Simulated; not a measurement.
Consider KIr.

Input file:

```
crystal:
  lattice:
    - [0.0, 3.4924974845, 3.4924974845]
    - [3.4924974845, 0.0, 3.4924974845]
    - [3.4924974845, 3.4924974845, 0.0]
  atoms:
    - { symbol: K, position: [0.25, 0.25, 0.25] }
    - { symbol: K, position: [0.0, 0.0, 0.0] }
    - { symbol: Ir, position: [0.5, 0.5, 0.5], spin: 1.19 }
    - { symbol: Ir, position: [0.75, 0.75, 0.75], spin: 1.19 }
basis:
  ecutwfc: 420
kpoints:
  mp_grid: { grid: [12, 12, 12] }
hamiltonian:
  xc: pbe
scf:
  occupations: { method: gaussian, width: 0.1 }
output:
  forces: true
  stress: true
  eigenvalues: true
  populations: true
  write_density: true
  write_potential: true
  elf: true
  volumetric_format: npy
magnetization:
  spin_polarized: true
relax:
  adjacent_minimum: "off"
  f_tol: 0.01
  max_steps: 80
  cell: { stress_tol: 0.05 }
```

Run with:

```sh
dft run input.yaml --threads 1 --pin off --max-ram 2048MiB --backend cpu --events-out ev --progress --plain --runs-dir out
```

Below, planes, directions and counts refer to the conventional cell (a = 7.05 Å, b = 7.05 Å, c = 7.05 Å, α = 90.00°, β = 90.00°, γ = 90.00°).

The fields are those of the relaxed geometry.

Space group Fd-3m; a structure generated by program, which may or may not match a known phase; spin-polarised.

Computed with DFT PBE, scalar-relativistic, plane waves, PAW.

**What will maps of the valence pseudo-density, electron localisation function and spin density show?**

K–K (3.05 Å): the density is about 0.06 e/Å³ at the midpoint; the ELF is about 0 at the midpoint (no shared electron pair shows on this line).
K–Ir (3.05 Å): ρ at the midpoint is about 0.15 e/Å³; the ELF is about 0.10 at the midpoint (no shared electron pair shows on this line).
Ir–Ir (3.05 Å): the density is about 0.27 e/Å³ at the midpoint; the ELF is about 0.35 at the midpoint (no shared electron pair shows on this line).
The largest spin moments sit on Ir: +1.3 μB (×8) in one cell of 16 atoms: parallel main moments (a ferromagnetic arrangement) in this solution. The cell of the calculation (4 atoms) carries 2.8 μB of net spin moment.

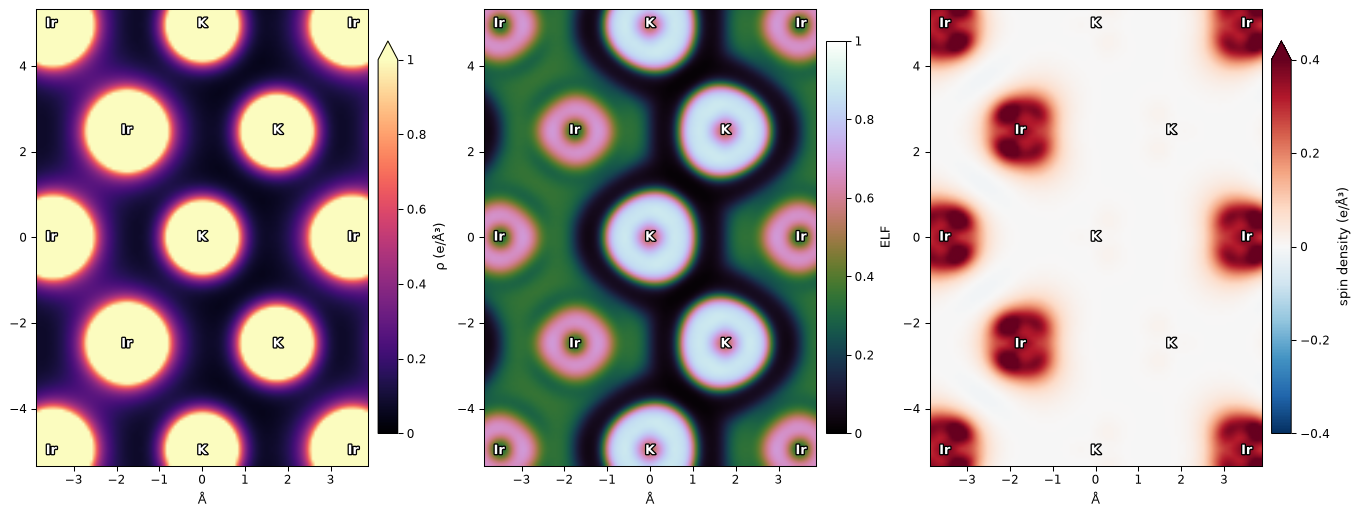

Computed valence pseudo-density, electron localisation function and spin density on the (101) plane of the conventional cell, in this order. 

In a PAW calculation such maps are meaningful between the atoms, not at the nuclei.

The PBE cell relaxation behind this (4 atoms in its input) took 94 s of wall time on one thread of Arm Neoverse V2, with a peak memory of 0.57 GiB. The host was shared with other jobs. The program was a development build.
